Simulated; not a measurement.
## Geometry relaxation, with input and output: BH3BrCl

The run: geometry relaxation of BH3BrCl. Method and program: RKS PBE0/def2-SVP.

The input holds or restrains some coordinates. It belongs to a series of runs on one base structure; here: pulled along the bonds that form and break, towards end B. Figures and captions count atoms from 1; the log counts them from 0 in places.

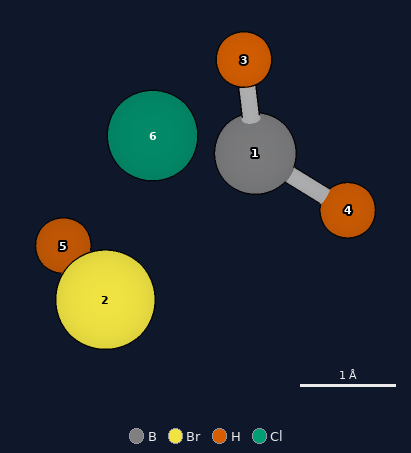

The input geometry (ball-and-stick view, seen at a tilt; atoms are numbered from 1 in the order of the input).

## Input
```yaml
crystal:
  periodic: [false, false, false]
  atoms:
    - { symbol: B, position_ang: [-0.6367, -0.2274, 0.3456] }
    - { symbol: Br, position_ang: [1.163, -1.3355, -0.7489] }
    - { symbol: H, position_ang: [-1.5714, -0.3588, -0.3259] }
    - { symbol: H, position_ang: [-0.5324, -0.4578, 1.4763] }
    - { symbol: H, position_ang: [1.3765, 0.6417, -0.7187] }
    - { symbol: Cl, position_ang: [0.201, 1.7379, -0.0284] }
basis:
  gaussian: { orbitals: def2-SVP }
hamiltonian:
  xc: pbe0
relax:
  f_tol: 0.15
  max_steps: 25
  restrain:
    - { distance: [0, 5], at: 1.86, k: 30.0 }
    - { distance: [4, 1], at: 1.51, k: 30.0 }
    - { distance: [0, 1], at: 3.34, k: 30.0 }
    - { distance: [4, 5], at: 2.63, k: 30.0 }
```

Launch command:
```bash
dft run input.yaml --threads 2 --pin off --max-ram 3072MiB --backend cpu --events-out ev --progress --plain --runs-dir out
```

## Output
```
The last accepted step is kept in [file] (removed where the run ends without a failure and the disk answers)
Engine: dft, x86_64-unknown-linux-gnu
Functional definition: PBE0
  parameter a = 0.25
  parameter kappa = 0.804
  parameter beta = 0.06672455060314922
  exchange = (1 - a)*pbe_x(kappa = kappa, mu = beta*pi^2/3) + a*exact_x
  correlation = pbe_c(beta = beta)
831 factors; integrals over basis functions are off by at most 3.3e-4 eV
mean field evaluation 1: about -83266.3135 eV, gradient 1.4e1 eV
mean field evaluation 2: about -83266.5416 eV, gradient 1.2e1 eV
mean field evaluation 4: about -83267.0331 eV, gradient 6.4e-1 eV
mean field evaluation 8: about -83267.0503 eV, gradient 3.0e-2 eV
mean field evaluation 16: about -83267.0503 eV, gradient 2.6e-5 eV
mean field -83267.05027623 eV, -3060.0076572177 hartree, gradient 2.6e-5 eV, S^2 0.000000; 0 other end points of the search recorded, 0 dependent functions left out
the calculation of the forces begins
reference -83267.05029714 eV, -3060.0076579860 hartree; 30, 30 occupied and 49, 49 virtual orbitals, 831 factors
relax step   1: F+E_penalty+E_count = -83267.05027623 eV  Δ(F+E_penalty+E_count) = +0.000e0 eV  max|allowed force component| = 2.180e0 eV/Å  E_restraint = 30.32864050 eV  max|allowed force component, restraints' pulls added| = 3.130e1 eV/Å  Δτ_max = 0.0000 Å  (26 SCF iters, accepted)
  distance B 0 - Cl 5 = 2.1689 Å
  distance H 4 - Br 1 = 1.9889 Å
  distance B 0 - Br 1 = 2.3801 Å
  distance H 4 - Cl 5 = 1.7493 Å
these checks for a lower state are left out or cut short: starts, cluster_reference, orbital_swaps, neighbouring_geometries, increment
831 factors; integrals over basis functions are off by at most 3.1e-4 eV
mean field -83267.07137336 eV, -3060.0084325229 hartree, gradient 1.6e-5 eV, S^2 0.000000; 0 other end points of the search recorded, 0 dependent functions left out
the calculation of the forces begins
reference -83267.07139449 eV, -3060.0084332994 hartree; 30, 30 occupied and 49, 49 virtual orbitals, 831 factors
relax step   2: F+E_penalty+E_count = -83267.07137336 eV  Δ(F+E_penalty+E_count) = -2.110e-2 eV  max|allowed force component| = 3.083e0 eV/Å  E_restraint = 13.78926870 eV  max|allowed force component, restraints' pulls added| = 2.234e1 eV/Å  Δτ_max = 0.1950 Å  (33 SCF iters, accepted)
  distance B 0 - Cl 5 = 2.0657 Å
  distance H 4 - Br 1 = 1.7982 Å
  distance B 0 - Br 1 = 2.6700 Å
  distance H 4 - Cl 5 = 2.0427 Å
these checks for a lower state are left out or cut short: starts, cluster_reference, orbital_swaps, neighbouring_geometries, increment
831 factors; integrals over basis functions are off by at most 7.7e-4 eV
mean field evaluation 32: about -83267.7618 eV, gradient 1.8e-5 eV
mean field -83267.76181512 eV, -3060.0338057896 hartree, gradient 1.8e-5 eV, S^2 0.000000; 0 other end points of the search recorded, 0 dependent functions left out
the calculation of the forces begins
reference -83267.76183709 eV, -3060.0338065970 hartree; 30, 30 occupied and 49, 49 virtual orbitals, 831 factors
relax step   3: F+E_penalty+E_count = -83267.76181512 eV  Δ(F+E_penalty+E_count) = -6.904e-1 eV  max|allowed force component| = 2.755e0 eV/Å  E_restraint = 3.87213904 eV  max|allowed force component, restraints' pulls added| = 1.133e1 eV/Å  Δτ_max = 0.1950 Å  (33 SCF iters, accepted)
  distance B 0 - Cl 5 = 1.9550 Å
  distance H 4 - Br 1 = 1.6099 Å
  distance B 0 - Br 1 = 2.9480 Å
  distance H 4 - Cl 5 = 2.3377 Å
these checks for a lower state are left out or cut short: starts, cluster_reference, orbital_swaps, neighbouring_geometries, increment
831 factors; integrals over basis functions are off by at most 1.3e-3 eV
mean field -83268.25639358 eV, -3060.0519812127 hartree, gradient 9.7e-6 eV, S^2 0.000000; 0 other end points of the search recorded, 0 dependent functions left out
the calculation of the forces begins
reference -83268.25641624 eV, -3060.0519820454 hartree; 30, 30 occupied and 49, 49 virtual orbitals, 831 factors
relax step   4: F+E_penalty+E_count = -83268.25639358 eV  Δ(F+E_penalty+E_count) = -4.946e-1 eV  max|allowed force component| = 1.140e0 eV/Å  E_restraint = 0.10430049 eV  max|allowed force component, restraints' pulls added| = 1.478e0 eV/Å  Δτ_max = 0.1992 Å  (28 SCF iters, accepted)
  distance B 0 - Cl 5 = 1.8197 Å
  distance H 4 - Br 1 = 1.4588 Å
  distance B 0 - Br 1 = 3.2879 Å
  distance H 4 - Cl 5 = 2.6297 Å
these checks for a lower state are left out or cut short: starts, cluster_reference, orbital_swaps, neighbouring_geometries, increment
831 factors; integrals over basis functions are off by at most 1.1e-3 eV
mean field -83268.20536021 eV, -3060.0501057708 hartree, gradient 5.4e-6 eV, S^2 0.000000; 0 other end points of the search recorded, 0 dependent functions left out
the calculation of the forces begins
reference -83268.20538249 eV, -3060.0501065896 hartree; 30, 30 occupied and 49, 49 virtual orbitals, 831 factors
relax step   5: F+E_penalty+E_count = -83268.20536021 eV  Δ(F+E_penalty+E_count) = +5.103e-2 eV  max|allowed force component| = 1.591e0 eV/Å  E_restraint = 0.02591800 eV  max|allowed force component, restraints' pulls added| = 8.424e-1 eV/Å  Δτ_max = 0.1954 Å  (28 SCF iters, accepted)
  distance B 0 - Cl 5 = 1.8240 Å
  distance H 4 - Br 1 = 1.4912 Å
  distance B 0 - Br 1 = 3.3315 Å
  distance H 4 - Cl 5 = 2.6332 Å
these checks for a lower state are left out or cut short: starts, cluster_reference, orbital_swaps, neighbouring_geometries, increment
831 factors; integrals over basis functions are off by at most 1.2e-3 eV
mean field -83268.25494771 eV, -3060.0519280778 hartree, gradient 8.8e-6 eV, S^2 0.000000; 0 other end points of the search recorded, 0 dependent functions left out
the calculation of the forces begins
reference -83268.25497041 eV, -3060.0519289120 hartree; 30, 30 occupied and 49, 49 virtual orbitals, 831 factors
relax step   6: F+E_penalty+E_count = -83268.25494771 eV  Δ(F+E_penalty+E_count) = -4.959e-2 eV  max|allowed force component| = 1.531e0 eV/Å  E_restraint = 0.01895304 eV  max|allowed force component, restraints' pulls added| = 1.147e0 eV/Å  Δτ_max = 0.1912 Å  (28 SCF iters, accepted)
  distance B 0 - Cl 5 = 1.8273 Å
  distance H 4 - Br 1 = 1.4972 Å
  distance B 0 - Br 1 = 3.3400 Å
  distance H 4 - Cl 5 = 2.6354 Å
these checks for a lower state are left out or cut short: starts, cluster_reference, orbital_swaps, neighbouring_geometries, increment
831 factors; integrals over basis functions are off by at most 1.2e-3 eV
mean field -83268.30065422 eV, -3060.0536077614 hartree, gradient 2.6e-5 eV, S^2 0.000000; 0 other end points of the search recorded, 0 dependent functions left out
the calculation of the forces begins
reference -83268.30067693 eV, -3060.0536085959 hartree; 30, 30 occupied and 49, 49 virtual orbitals, 831 factors
relax step   7: F+E_penalty+E_count = -83268.30065422 eV  Δ(F+E_penalty+E_count) = -4.571e-2 eV  max|allowed force component| = 1.091e0 eV/Å  E_restraint = 0.04582715 eV  max|allowed force component, restraints' pulls added| = 6.014e-2 eV/Å  Δτ_max = 0.0266 Å  (28 SCF iters, accepted)
  distance B 0 - Cl 5 = 1.8191 Å
  distance H 4 - Br 1 = 1.4728 Å
  distance B 0 - Br 1 = 3.3388 Å
  distance H 4 - Cl 5 = 2.6308 Å
831 factors; integrals over basis functions are off by at most 1.2e-3 eV
mean field evaluation 64: about -83268.0367 eV, gradient 8.5e0 eV
```

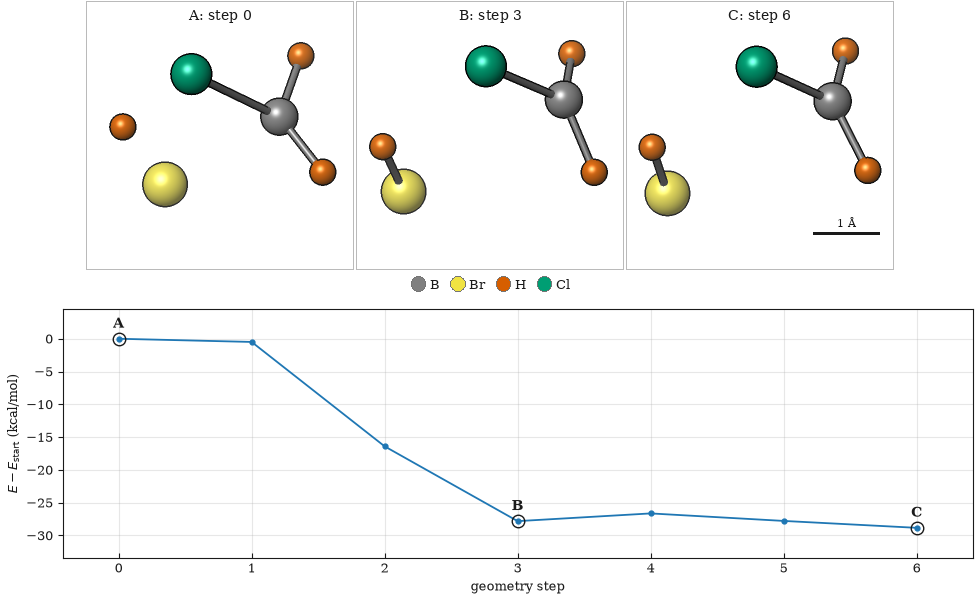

Frames of the restrained relaxation (ball-and-stick view, seen at a tilt) above the curves, on which the letters mark them (the first geometry is step 0 here and step 1 in the log).

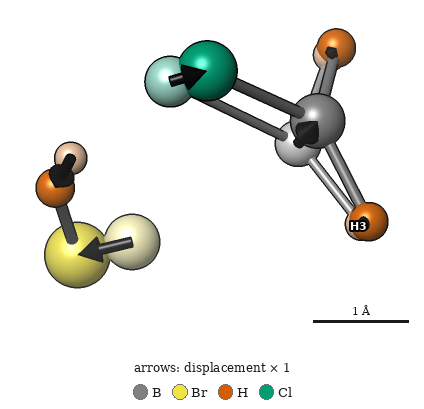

Start (faint) and end (solid) with the displacements as black arrows, at true length (ball-and-stick view, seen at a tilt). The two geometries are laid on each other by the best rigid fit. After 6 geometry steps the energy has fallen by 28.8 kcal/mol. The largest force component goes from 2.2 to 1.1 eV/Å. Br2 moves most after the best rigid fit: 0.60 Å. Largest moves by element: Br 0.60 Å, H 0.59 Å, B 0.47 Å, Cl 0.41 Å. Among the contacts that change: Br2–H5 1.989 → 1.473 Å, B1–Cl6 2.169 → 1.819 Å, B1–H3 1.158 → 1.198 Å. New bonds form: Br2–H5 (1.99 → 1.47 Å). Among the angles that change: H3–B1–Cl6 108.3° → 116.9°. (Atoms are counted from 1 in the order of the input.)

```
mean field -83268.30065422 eV, -3060.0536077614 hartree, gradient 2.6e-5 eV, S^2 0.000000; 1 other end points of the search recorded, 0 dependent functions left out
the calculation of the forces begins
reference -83268.30067693 eV, -3060.0536085959 hartree; 30, 30 occupied and 49, 49 virtual orbitals, 831 factors
Total energy: -83268.30067693 eV, -3060.0536085959 hartree
Atom 0 at    -0.890537     0.128472     0.509783 Å, force     0.522693     1.090634    -0.241142 eV/Å
Atom 1 at     1.686087    -1.330873    -1.032546 Å, force    -0.069282     1.065858     0.111593 eV/Å
Atom 2 at    -1.663647    -0.293494    -0.302470 Å, force    -0.026854    -0.011491    -0.028485 eV/Å
Atom 3 at    -0.599995    -0.394995     1.547567 Å, force     0.010239    -0.016074     0.037169 eV/Å
Atom 4 at     1.619975     0.134199    -0.897095 Å, force     0.073631    -1.073238    -0.114525 eV/Å
Atom 5 at    -0.151883     1.756791     0.174761 Å, force    -0.510427    -1.055688     0.235389 eV/Å
Dipole moment:    -0.049762     0.031606     0.032853 e Å
```

## Trajectory as extended XYZ (Å, eV, eV/Å), 7 frames, from step=1 to step=7
```
6
Properties=species:S:1:pos:R:3:forces:R:3 step=1 energy=-83267.05028
B    -0.6367   -0.2274    0.3456    1.9541   0.7232  -1.0848
Br    1.1630   -1.3355   -0.7489   -0.7273   2.1148   0.5819
H    -1.5714   -0.3588   -0.3259   -0.7558  -0.0539  -0.7497
H    -0.5324   -0.4578    1.4763    0.2660  -0.1487   1.0133
H     1.3765    0.6417   -0.7187   -1.5529  -0.4554   0.7637
Cl    0.2010    1.7379   -0.0284    0.8159  -2.1801  -0.5244
6
Properties=species:S:1:pos:R:3:forces:R:3 step=2 energy=-83267.07137
B    -0.7279   -0.0942    0.4053    1.6246   2.1121  -0.8186
Br    1.2995   -1.3217   -0.8244   -0.1133   3.0827   0.3148
H    -1.5830   -0.3591   -0.3331   -0.6441  -0.1948  -0.7101
H    -0.5320   -0.4592    1.4897    0.2827  -0.2757   0.8807
H     1.4516    0.4693   -0.7702   -0.7385  -2.5477   0.1851
Cl    0.0918    1.7650    0.0327   -0.4114  -2.1767   0.1481
6
Properties=species:S:1:pos:R:3:forces:R:3 step=3 energy=-83267.76182
B    -0.8202    0.0433    0.4654    1.3665   1.9608  -0.6677
Br    1.4227   -1.3054   -0.8913    0.1639   2.7536   0.1323
H    -1.5863   -0.3623   -0.3409   -0.3156   0.0571  -0.2443
H    -0.5271   -0.4630    1.4958    0.0534   0.0385   0.3756
H     1.5304    0.2995   -0.8248   -0.2376  -2.7553  -0.0922
Cl   -0.0194    1.7880    0.0957   -1.0305  -2.0547   0.4962
6
Properties=species:S:1:pos:R:3:forces:R:3 step=4 energy=-83268.25639
B    -0.9159    0.1688    0.5257    1.1396   0.3556  -0.6121
Br    1.5977   -1.3173   -0.9856    0.0361   0.7603   0.0379
H    -1.6035   -0.3352   -0.3308   -0.1796   0.3396   0.2100
H    -0.5442   -0.4340    1.5059   -0.2643   0.3509   0.0620
H     1.6134    0.1381   -0.8867    0.0124  -0.8082  -0.0680
Cl   -0.1474    1.7798    0.1714   -0.7443  -0.9983   0.3703
6
Properties=species:S:1:pos:R:3:forces:R:3 step=5 energy=-83268.20536
B    -0.8012    0.1210    0.4588   -0.3004   1.5912   0.2520
Br    1.7522   -1.3722   -1.0741   -0.3566   1.3793   0.2979
H    -1.6232   -0.2720   -0.3169    0.1944  -0.1751  -0.2451
H    -0.5662   -0.3706    1.5240    0.3021  -0.1877  -0.0552
H     1.4521    0.0636   -0.8053    0.3643  -1.2915  -0.2973
Cl   -0.2136    1.8303    0.2135   -0.2038  -1.3163   0.0476
6
Properties=species:S:1:pos:R:3:forces:R:3 step=6 energy=-83268.25495
B    -0.8943    0.1389    0.5124    0.6624   0.9548  -0.3215
Br    1.6697   -1.3492   -1.0260   -0.0804   1.5305   0.1528
H    -1.6457   -0.3040   -0.3191    0.0174   0.1062   0.1204
H    -0.5767   -0.4046    1.5401   -0.0926   0.1158  -0.0709
H     1.6069    0.1402   -0.8874    0.0842  -1.5280  -0.1549
Cl   -0.1598    1.7788    0.1800   -0.5910  -1.1793   0.2740
6
Properties=species:S:1:pos:R:3:forces:R:3 step=7 energy=-83268.30065
B    -0.8905    0.1285    0.5098    0.5227   1.0906  -0.2411
Br    1.6861   -1.3309   -1.0325   -0.0693   1.0659   0.1116
H    -1.6636   -0.2935   -0.3025   -0.0269  -0.0115  -0.0285
H    -0.6000   -0.3950    1.5476    0.0102  -0.0161   0.0372
H     1.6200    0.1342   -0.8971    0.0736  -1.0732  -0.1145
Cl   -0.1519    1.7568    0.1748   -0.5104  -1.0557   0.2354
```

## Key numbers

- outcome: converged under the restraints of the input
- total energy: −83268.3007 eV
- mean-field energy: −83268.3007 eV
- largest force (length of the vector) at the end, held atoms and coordinates included: 1.233 eV/Å
- hardware: 2 threads of AMD EPYC (Zen 5), 16 GiB of memory available, shared host
- wall time: 4.4 s (CPU time 8.1 s)
- peak memory: 0.18 GiB
